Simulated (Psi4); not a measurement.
# CH₂Cl₃Si: single-point calculation

CH₂Cl₃Si, multiplicity 2, SMILES [CH2][Si](Cl)(Cl)Cl, computed with r2SCAN/cc-pVDZ, UKS (Psi4 1.11).

The geometry comes from this level: PBE0-D4/def2-TZVP.

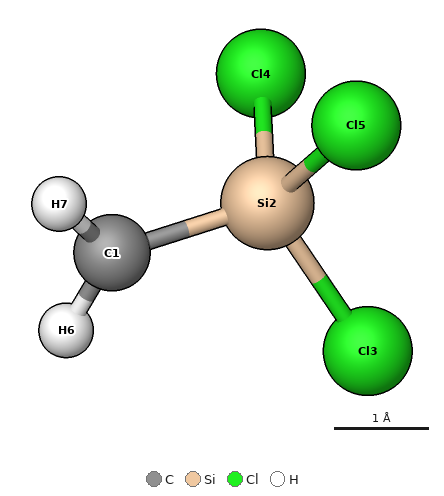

Fig. 1: The input geometry (ball-and-stick view, seen at a tilt; atoms are numbered from 1 in the order of the input). Bond lengths as drawn: Cl–Si 2.04 Å, C–H 1.08 Å and C–Si 1.82 Å.

**Input file (ch2cl3si.py)**
```python
import psi4

psi4.set_memory(1600000000)
psi4.set_num_threads(1)
psi4.set_output_file('psi4.out', False)

mol = psi4.geometry("""
0 2
C     -0.226900     0.723200     0.889000
Si     0.146000    -0.402200    -0.487200
Cl     1.325400    -1.931400     0.156200
Cl    -1.559900    -1.206300    -1.264000
Cl     1.101300     0.602800    -1.977500
H     -0.290500     0.371000     1.912600
H     -0.434000     1.775000     0.725100
symmetry c1
""")

options = {'basis': 'cc-pVDZ', 'reference': 'uks', 'scf_type': 'df', 'guess': 'huckel'}
psi4.set_options(options)

result = psi4.energy("R2SCAN")
print(f'total energy {result:.8f} hartree = {result * 27.211386:.5f} eV')
```

Hardware: 1 thread of Intel Xeon (Granite Rapids), 16 GiB of memory available, shared host.

Command:
```bash
python ch2cl3si.py
```

**The program's output**
```
Psi4 1.11 release

   => Loading Basis Set <=

    Name: CC-PVDZ
    Role: ORBITAL
    Keyword: BASIS

         ---------------------------------------------------------
                                   SCF
                              UKS Reference
                        1 Threads,   1525 MiB Core
         ---------------------------------------------------------

  ==> Geometry <==

    Molecular point group: c1
    Full point group: C1

    Geometry (in Angstrom), charge = 0, multiplicity = 2:

       Center              X                  Y                   Z               Mass
    ------------   -----------------  -----------------  -----------------  -----------------
         C           -0.437538841527     1.329423257964     1.625515024144    12.000000000000
         SI          -0.064638841527     0.204023257964     0.249315024144    27.976926534650
         CL           1.114761158473    -1.325176742036     0.892715024144    34.968852682000
         CL          -1.770538841527    -0.600076742036    -0.527484975856    34.968852682000
         CL           0.890661158473     1.209023257964    -1.240984975856    34.968852682000
         H           -0.501138841527     0.977223257964     2.649115024144     1.007825032230
         H           -0.644638841527     2.381223257964     1.461615024144     1.007825032230

  Running in c1 symmetry.

  Rotational constants: A =      0.06070  B =      0.05954  C =      0.04395 [cm^-1]
  Rotational constants: A =   1819.80747  B =   1785.09093  C =   1317.59268 [MHz]
  Nuclear repulsion =  426.395847220046448

  Charge       = 0
  Multiplicity = 2
  Electrons    = 73
  Nalpha       = 37
  Nbeta        = 36

  ==> Algorithm <==

  SCF Algorithm Type is DF.
  DIIS enabled.
  MOM disabled.
  Fractional occupation disabled.
  Guess Type is HUCKEL.
  Energy threshold   = 1.00e-06
  Density threshold  = 1.00e-06
  Integral threshold = 1.00e-12

  ==> Primary Basis <==

  Basis Set: CC-PVDZ
    Blend: CC-PVDZ
    Number of shells: 44
    Number of basis functions: 96
    Number of Cartesian functions: 101
    Spherical Harmonics?: true
    Max angular momentum: 2

  ==> DFT Potential <==

   => LibXC <=

    Version 7.1.2

   => Composite Functional: R2SCAN <=

    r2SCAN Meta-GGA XC Functional  (0.1021/acs.jpclett.0c02405)

    Deriv               =              1
    GGA                 =           TRUE
    Meta                =           TRUE

    Exchange Hybrid     =          FALSE
    MP2 Hybrid          =          FALSE

   => Exchange Functionals <=

    1.0000   XC_MGGA_X_R2SCAN

   => Correlation Functionals <=

    1.0000   XC_MGGA_C_R2SCAN

   => LibXC Density Thresholds  <==

    XC_MGGA_C_R2SCAN:  1.00E-15
    XC_MGGA_X_R2SCAN:  1.00E-11

   => Molecular Quadrature <=

    Radial Scheme          =       TREUTLER
    Pruning Scheme         =           NONE
    Nuclear Scheme         =       TREUTLER

    Blocking Scheme        =         OCTREE
    BS radius alpha        =              1
    Pruning alpha          =              1
    Radial Points          =             75
    Spherical Points       =            302
    Total Points           =         148035
    Total Blocks           =           1192
    Max Points             =            256
    Max Functions          =             96
    Weights Tolerance      =       1.00E-15

   => Loading Basis Set <=

    Name: (CC-PVDZ AUX)
    Role: JKFIT
    Keyword: DF_BASIS_SCF

  ==> Integral Setup <==

  DFHelper Memory: AOs need 0.043 GiB; user supplied 0.241 GiB.
  SCF_SUBTYPE=INCORE selected. In-core MEM_DF algorithm will be used.
  Using in-core AOs.

  ==> MemDFJK: Density-Fitted J/K Matrices <==

    J tasked:                   Yes
    K tasked:                    No
    wK tasked:                   No
    Memory [MiB]:               246
    Algorithm:                 Core
    Schwarz Cutoff:           1E-12
    Mask sparsity (%):       0.0000
    Fitting Condition:        1E-10

   => Auxiliary Basis Set <=

  Basis Set: (CC-PVDZ AUX)
    Blend: CC-PVDZ-JKFIT
    Number of shells: 186
    Number of basis functions: 564
    Number of Cartesian functions: 651
    Spherical Harmonics?: true
    Max angular momentum: 3

  Cached 100.0% of DFT collocation blocks in 0.877 [GiB].

  Minimum eigenvalue in the overlap matrix is 7.9146549467E-03.
  Reciprocal condition number of the overlap matrix is 1.8116678956E-03.
    Using symmetric orthogonalization.

  ==> Pre-Iterations <==

   -------------------------------------------------------
    Irrep   Nso     Nmo     Nalpha   Nbeta   Ndocc  Nsocc
   -------------------------------------------------------
     A         96      96      37      36      36       1
   -------------------------------------------------------
    Total      96      96      37      36      36       1
   -------------------------------------------------------

  ==> Iterations <==

                           Total Energy        Delta E     RMS |[F,P]|

   @DF-UKS iter   1: -1708.54106067801195   -1.70854e+03   1.56869e-02 ADIIS/DIIS
   @DF-UKS iter   2: -1707.46599600219270    1.07506e+00   1.77831e-02 ADIIS/DIIS
   @DF-UKS iter   3: -1709.14110651592114   -1.67511e+00   6.29405e-03 ADIIS/DIIS
   @DF-UKS iter   4: -1709.36637410604817   -2.25268e-01   1.62695e-03 ADIIS/DIIS
   @DF-UKS iter   5: -1709.37748194263986   -1.11078e-02   7.09295e-04 ADIIS/DIIS
   @DF-UKS iter   6: -1709.38021976633490   -2.73782e-03   1.67377e-04 ADIIS/DIIS
   @DF-UKS iter   7: -1709.38036576919330   -1.46003e-04   3.03540e-05 DIIS
   @DF-UKS iter   8: -1709.38037262604553   -6.85685e-06   1.06814e-05 DIIS
   @DF-UKS iter   9: -1709.38037340833944   -7.82294e-07   6.27158e-06 DIIS
   @DF-UKS iter  10: -1709.38037366555045   -2.57211e-07   1.80039e-06 DIIS
   @DF-UKS iter  11: -1709.38037369003359   -2.44831e-08   5.70708e-07 DIIS
  Energy and wave function converged.

  ==> Post-Iterations <==

   Electrons on quadrature grid:
      Nalpha   =   37.0000231330 ; deviation = 2.313e-05
      Nbeta    =   36.0000131335 ; deviation = 1.313e-05
      Ntotal   =   73.0000362665 ; deviation = 3.627e-05

   @Spin Contamination Metric:   5.460463012E-03
   @S^2 Expected:                7.500000000E-01
   @S^2 Observed:                7.554604630E-01
   @S   Expected:                5.000000000E-01
   @S   Observed:                5.000000000E-01

    Orbital Energies [Eh]
    ---------------------

    Alpha Occupied:

       1A   -101.216505     2A   -101.216497     3A   -101.216032
       4A    -65.959191     5A    -10.092426     6A     -9.381603
       7A     -9.381577     8A     -9.380973     9A     -7.124213
      10A     -7.124201    11A     -7.123695    12A     -7.117742
      13A     -7.117731    14A     -7.117663    15A     -7.117658
      16A     -7.117290    17A     -7.117032    18A     -5.316259
      19A     -3.659814    20A     -3.659498    21A     -3.655852
      22A     -0.837259    23A     -0.798549    24A     -0.797571
      25A     -0.690725    26A     -0.506235    27A     -0.434951
      28A     -0.409319    29A     -0.398521    30A     -0.395625
      31A     -0.334713    32A     -0.333924    33A     -0.317549
      34A     -0.316041    35A     -0.310894    36A     -0.298489
      37A     -0.253127

    Alpha Virtual:

      38A     -0.011843    39A      0.012074    40A      0.040526
      41A      0.053653    42A      0.109542    43A      0.127316
      44A      0.226567    45A      0.239828    46A      0.245230
      47A      0.271105    48A      0.275805    49A      0.307268
      50A      0.353051    51A      0.364448    52A      0.393231
      53A      0.469183    54A      0.484599    55A      0.512983
      56A      0.542850    57A      0.555545    58A      0.560855
      59A      0.588518    60A      0.589257    61A      0.620440
      62A      0.628340    63A      0.648341    64A      0.658930
      65A      0.681306    66A      0.682297    67A      0.683959
      68A      0.690075    69A      0.731551    70A      0.734639
      71A      0.735243    72A      0.739612    73A      0.786165
      74A      0.791134    75A      0.801847    76A      0.843918
      77A      0.853005    78A      0.908435    79A      0.933273
      80A      0.973001    81A      0.993237    82A      1.029299
      83A      1.036875    84A      1.269294    85A      1.303962
      86A      1.320076    87A      1.350384    88A      1.463306
      89A      1.483957    90A      1.640194    91A      1.731225
      92A      1.804692    93A      1.840920    94A      2.129421
      95A      2.490338    96A      2.491909

    Beta Occupied:

       1A   -101.216404     2A   -101.216389     3A   -101.215647
       4A    -65.959349     5A    -10.076439     6A     -9.381542
       7A     -9.381515     8A     -9.380744     9A     -7.124128
      10A     -7.124106    11A     -7.123189    12A     -7.117647
      13A     -7.117632    14A     -7.117492    15A     -7.117478
      16A     -7.116813    17A     -7.116681    18A     -5.316379
      19A     -3.659962    20A     -3.659519    21A     -3.656249
      22A     -0.835999    23A     -0.798101    24A     -0.796193
      25A     -0.645291    26A     -0.502671    27A     -0.428464
      28A     -0.406060    29A     -0.392657    30A     -0.391948
      31A     -0.333472    32A     -0.333121    33A     -0.311974
      34A     -0.311254    35A     -0.310458    36A     -0.297782

    Beta Virtual:

      37A     -0.135548    38A     -0.009147    39A      0.011525
      40A      0.059749    41A      0.068184    42A      0.116155
      43A      0.133447    44A      0.229535    45A      0.240885
      46A      0.247346    47A      0.271733    48A      0.286929
      49A      0.318294    50A      0.357750    51A      0.365137
      52A      0.399456    53A      0.491507    54A      0.513953
      55A      0.514566    56A      0.559350    57A      0.561509
      58A      0.569499    59A      0.589307    60A      0.604288
      61A      0.630254    62A      0.634262    63A      0.649694
      64A      0.663442    65A      0.683998    66A      0.685520
      67A      0.689699    68A      0.693189    69A      0.733058
      70A      0.735675    71A      0.744639    72A      0.746996
      73A      0.791554    74A      0.799519    75A      0.811335
      76A      0.852837    77A      0.863623    78A      0.929357
      79A      0.947955    80A      0.974049    81A      0.996937
      82A      1.034761    83A      1.055395    84A      1.284303
      85A      1.304751    86A      1.338757    87A      1.353899
      88A      1.474919    89A      1.475000    90A      1.691416
      91A      1.748767    92A      1.800890    93A      1.861759
      94A      2.119496    95A      2.471434    96A      2.480047

    Final Occupation by Irrep:
              A
    DOCC [    36 ]
    SOCC [     1 ]
    NA   [    37 ]
    NB   [    36 ]

  @DF-UKS Final Energy: -1709.38037369003359

   => Energetics <=

    Nuclear Repulsion Energy =            426.3958472200464485
    One-Electron Energy =               -3209.6288936616283536
    Two-Electron Energy =                1185.6858739630647506
    DFT Exchange-Correlation Energy =    -111.8332012115166521
    Empirical Dispersion Energy =           0.0000000000000000
    VV10 Nonlocal Energy =                  0.0000000000000000
    Total Energy =                      -1709.3803736900335934

  UHF NO Occupations:
  HONO-2 :   35  A 1.9997533
  HONO-1 :   36  A 1.9978692
  HONO-0 :   37  A 1.0000000
  LUNO+0 :   38  A 0.0021308
  LUNO+1 :   39  A 0.0002467
  LUNO+2 :   40  A 0.0002317
  LUNO+3 :   41  A 0.0001069

Computation Completed

Properties will be evaluated at   0.000000,   0.000000,   0.000000 [a0]

Properties computed using the SCF density matrix

 Multipole Moments:

 ------------------------------------------------------------------------------------
     Multipole            Electronic (a.u.)      Nuclear  (a.u.)        Total (a.u.)
 ------------------------------------------------------------------------------------

 L = 1.  Multiply by 2.5417464519 to convert [e a0] to [Debye]
 Dipole X            :          1.1153314           -1.2905609           -0.1752295
 Dipole Y            :         -3.3184584            3.8085499            0.4900916
 Dipole Z            :         -4.0601981            4.6608144            0.6006163
 Magnitude           :                                                    0.7947548

 ------------------------------------------------------------------------------------

	total time  =         13 seconds =       0.22 minutes
```

**Standard output**
```
total energy -1709.38037369 hartree = -46514.60917 eV
```

**Results in brief**

```tsv
quantity	value
outcome	converged
total energy	−1709.380374 hartree
basis functions	96
⟨S²⟩	0.755
dipole moment	2.02 D
wall time	15 s
peak memory	1.2 GiB
```
